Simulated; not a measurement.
**C₂AuNOS (Au(CO)(NCS)): density, localisation and related maps**

The calculation's input:

```
crystal:
  periodic: [false, false, false]
  atoms:
    - {symbol: Au, position_ang: [0.013700, 0.010430, 0.787860]}
    - {symbol: C, position_ang: [0.009740, 0.016410, 2.599650]}
    - {symbol: O, position_ang: [-0.005680, 0.004950, 3.733910]}
    - {symbol: N, position_ang: [0.010440, -0.004370, -1.064590]}
    - {symbol: C, position_ang: [-0.005250, -0.011220, -2.246740]}
    - {symbol: S, position_ang: [-0.022950, -0.016200, -3.810100]}
basis:
  gaussian:
    orbitals: def2-SVP
hamiltonian:
  xc: hf
accuracy: high
output: {forces: true, orbitals: {seedname: orbitals}}
```

Run with:

```sh
dft run run.yaml --threads 1 --pin off --max-ram 3480MiB --events-out events.jsonl --progress --plain --runs-dir runs
```

Geometry: GFN2-xTB; core potentials replace the inner electrons of Au.

All numbers below come from an electronic-structure code, isolated molecule in a Gaussian basis; Hartree-Fock.

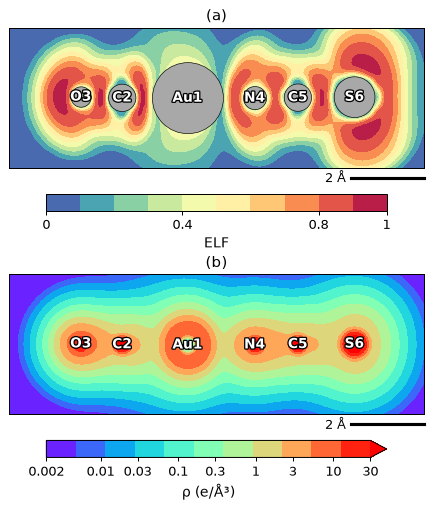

Figure 1. (a) electron localisation function; (b) electron density on a plane that holds the molecular axis. Grey discs cover the atomic cores in the ELF map.

### Interpret the plot.

- The plane passes through Au, C, O, N and S nuclei.
- C–O (1.13 Å): ρ is about 4.1 e/Å³ halfway; the ELF peaks at about 0.95 between the atoms; a multiple bond.
- C–N (1.18 Å): ρ at the midpoint is about 3.3 e/Å³; the ELF peaks at about 0.85 between the atoms: a short, multiple covalent bond.
- C–S (1.56 Å): ρ is about 1.7 e/Å³ halfway; the ELF peaks at about 0.90 between the atoms, as expected for localised, covalent bonding.
- C–Au (1.81 Å): the density is about 1.5 e/Å³ at the midpoint; the ELF peaks at about 0.95 in the valence shell of C, 0.6 Å from its nucleus, and is about 0.25 at the midpoint.
- Au–N (1.85 Å): the density is about 1.3 e/Å³ at the midpoint; the ELF peaks at about 0.90 in the valence shell of N, 0.6 Å from its nucleus, and drops to about 0.20 between the two atoms.
- The ELF also peaks beside S6 and O3, away from the bonds: lone-pair regions.

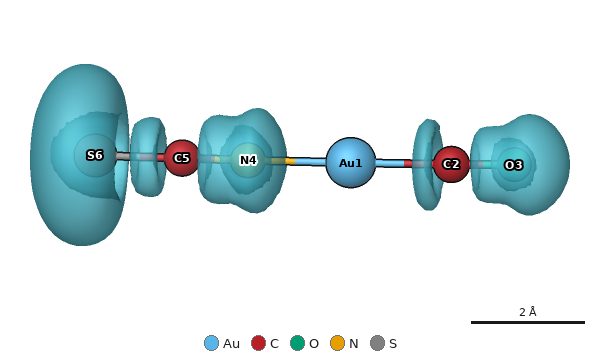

Figure 2. Isosurface of the electron localisation function at 0.75 (cyan), seen from one side. Core shells and regions of very low density are left out.

### Describe the localisation domains.

The surface consists of one region between bonded C–S atoms (shared pairs), one lobe of the valence shell of C pointing towards Au (polar bonds), one region on N in which the atom's valence shell and bonds are merged, one region on O in which the atom's valence shell and bonds are merged and one ring or bowl of non-bonding electrons around S.

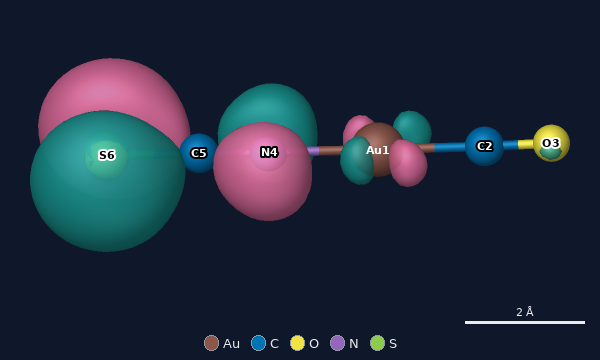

Figure 3. The HOMO at ±0.1 Å⁻³ᐟ² (teal and pink are the two phases), seen from one side.

### Where does this orbital lie, and at what energy?

It lies mainly on S6 (about 65 %), N4 (about 20 %) and C5 (about 10 %). It is one of a degenerate set, so its orientation is arbitrary. Its energy is −8.99 eV.

Cost: the run behind this (6 atoms in its input) took 7.8 s on one thread of Intel Xeon at 2.7 GHz. The host was shared, and the program was a development build.
